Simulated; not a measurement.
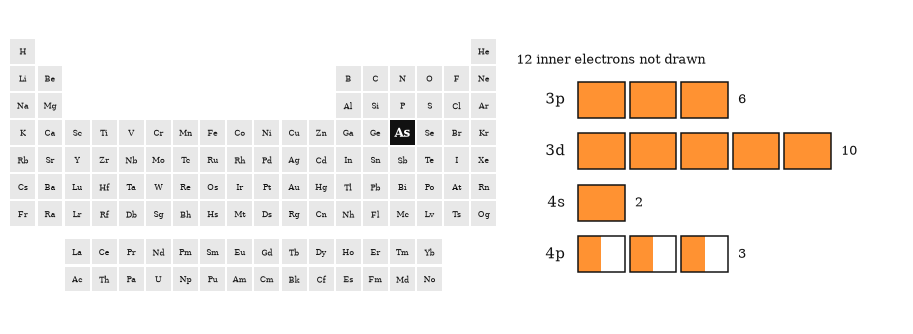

Figure 1. Left, the place of arsenic in the periodic table; right, the outer shells as the input fills them: a box for each of the 2l + 1 orbitals, shaded by the share of the shell that is filled, with the electron count at the right.

# Atomic calculation, with input and output: As

System: a free As atom in the configuration [Ar] 3d10 4s2 4p3 (high spin).
Method: non-relativistic Kohn-Sham, r2SCAN, spin-polarised, spherical densities, point nucleus (the in-house radial solver).

## Summary

- outcome: converged
- total energy: −2235.8539 hartree
- kinetic energy: 2234.4711 hartree
- electron–nucleus energy: −5349.0774 hartree
- Hartree energy: 961.822724 hartree
- exchange–correlation energy: −83.070342 hartree
- radius at density 0.001 e/bohr³: 4.34 bohr
- SCF iterations: 11
- hardware: 1 CPU thread, shared host

## Input
```
Z 33
configuration [Ar] 3d10 4s2 4p3
relativity non-relativistic
functional r2scan,r2scan
spin polarised
nucleus point
```

Energies in input and log are in hartree, lengths in bohr.

## Output
```
1s      1   1.0000        -425.21236394
2s      1   1.0000         -53.61954002
2p      1   3.0000         -47.87200484
3s      1   1.0000          -6.94345609
3p      1   3.0000          -4.97885988
3d      1   5.0000          -1.55691107
4s      1   1.0000          -0.57300186
4p      1   3.0000          -0.23308108
1s      2   1.0000        -425.20595030
2s      2   1.0000         -53.61911055
2p      2   3.0000         -47.86754737
3s      2   1.0000          -6.93832635
3p      2   3.0000          -4.97250496
3d      2   5.0000          -1.54634226
4s      2   1.0000          -0.45831841
4p      2   0.0000          -0.11198842
Etot -2235.8539242359197
Ekin 2234.471093303406
Encl -5349.077399642132
Eh 961.8227239459634
Exc -83.07034184315697
err 1.1538640126181405e-06
it 11
```

## Orbitals

| orbital | occupation | energy (eV) | ⟨r⟩ (bohr) | outer maximum (bohr) |
| --- | --- | --- | --- | --- |
| 1s up | 1 | −11570.6 | 0.04639 | 0.0306 |
| 1s down | 1 | −11570.4 | 0.04639 | 0.0306 |
| 2s up | 1 | −1459.1 | 0.2065 | 0.174 |
| 2s down | 1 | −1459.1 | 0.2064 | 0.174 |
| 2p up | 3 | −1302.7 | 0.1788 | 0.138 |
| 2p down | 3 | −1302.5 | 0.1788 | 0.138 |
| 3s up | 1 | −188.941 | 0.6078 | 0.530 |
| 3s down | 1 | −188.801 | 0.6080 | 0.530 |
| 3p up | 3 | −135.482 | 0.6213 | 0.525 |
| 3p down | 3 | −135.309 | 0.6211 | 0.525 |
| 3d up | 5 | −42.366 | 0.6768 | 0.478 |
| 3d down | 5 | −42.078 | 0.6718 | 0.478 |
| 4s up | 1 | −15.592 | 1.991 | 1.66 |
| 4s down | 1 | −12.471 | 1.973 | 1.64 |
| 4p up | 3 | −6.342 | 2.491 | 1.99 |
| 4p down | 0 | −3.047 | 2.465 | 1.94 |

## Slater integrals of the outer shells (hartree)

| integral | value |
| --- | --- |
| F0(4p,4p) | 0.3638 |
| F2(4p,4p) | 0.1875 |
| F0(4p,4s) | 0.4011 |
| G1(4p,4s) | 0.2604 |
| F0(4p,3d) | 0.4796 |
| F2(4p,3d) | 0.0868 |
| G1(4p,3d) | 0.0298 |
| G3(4p,3d) | 0.0261 |

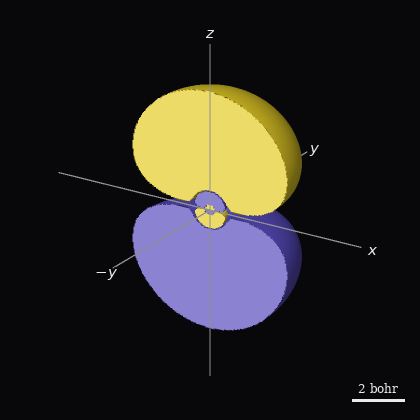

Figure 2. One occupied orbital of up spin is shown. The surface of constant |ψ| that holds about 95 % of the electron is drawn, yellow where ψ is positive and blue where it is negative, with the half in front of the xz plane cut away and the cut face painted. The radial function comes from the spherical calculation and is multiplied by a real spherical harmonic; the overall sign is chosen so that the largest lobe of P(r) is positive. It is 4p(z) of up spin. It has the nodal plane xy and 2 radial nodes, at r = 0.219 and 0.784 bohr. The outermost maximum of P² lies at 1.99 bohr, ⟨r⟩ = 2.49 bohr, 90 % of the charge lies within 3.84 bohr, and the eigenvalue is −6.34 eV, with 3 electrons in the shell for this spin.

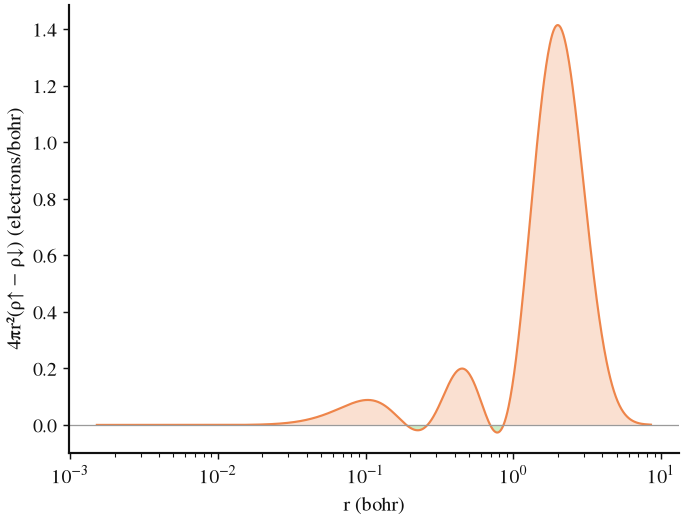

Figure 3. The radial spin density. The curve integrates to 3 unpaired electrons, held by 4p (+3). Its largest value, 1.41 electrons/bohr, lies near r = 2.0 bohr. Regions of the opposite sign hold 0.0038 electrons in all, from the polarisation of filled shells. At the nucleus the spin density is −0.632 bohr⁻³.

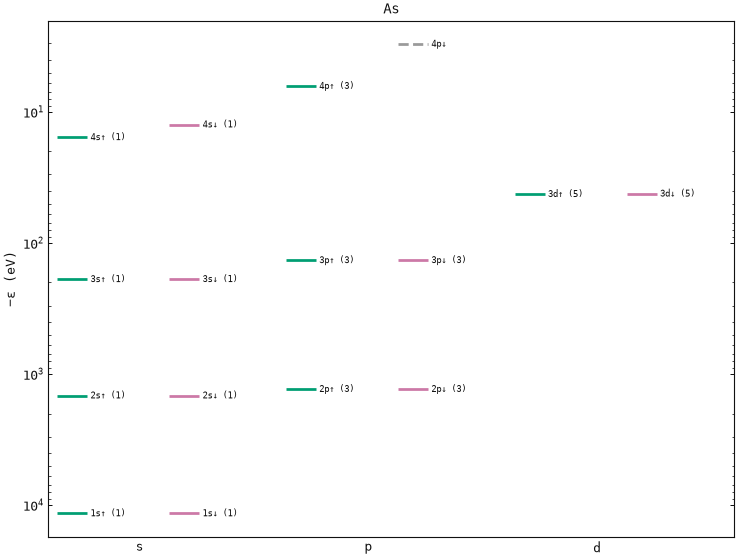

Figure 4. The occupied levels and a few empty ones, on a logarithmic scale of binding energy, are drawn (occupations in brackets, up spins at the left of each column and down spins at the right, empty levels dashed). The highest occupied level is 4p up at −6.34 eV. The highest 3 occupied levels, from the top down, are 4p up (−6.34 eV), 4s down (−12.5 eV), 4s up (−15.6 eV). The lowest empty level drawn is 4p down at −3.05 eV. The largest exchange splitting (down less up) among the shells drawn in both spins is that of 4p, 3.30 eV.

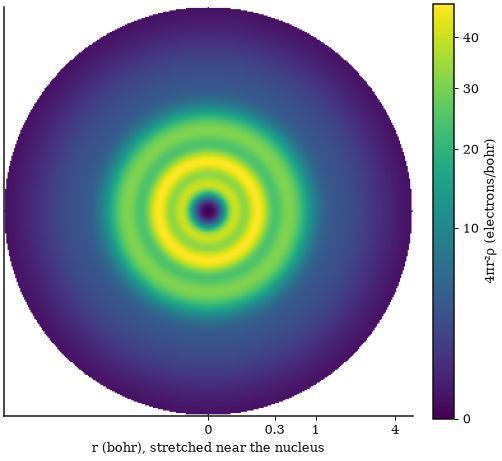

Figure 5. The radial density 4πr²ρ as a disc about the nucleus, with the radius drawn as r to the power 0.4. There are 3 maxima, at r = 0.0330, 0.145 and 0.497 bohr, parted by minima at 0.0684 and 0.315 bohr, inside which lie 2.1 and 11.0 electrons. The configuration has 4 principal shells, so not every shell has a maximum of its own.

Cost: the run behind this took 0.15 s of wall time on one thread (processor not recorded).
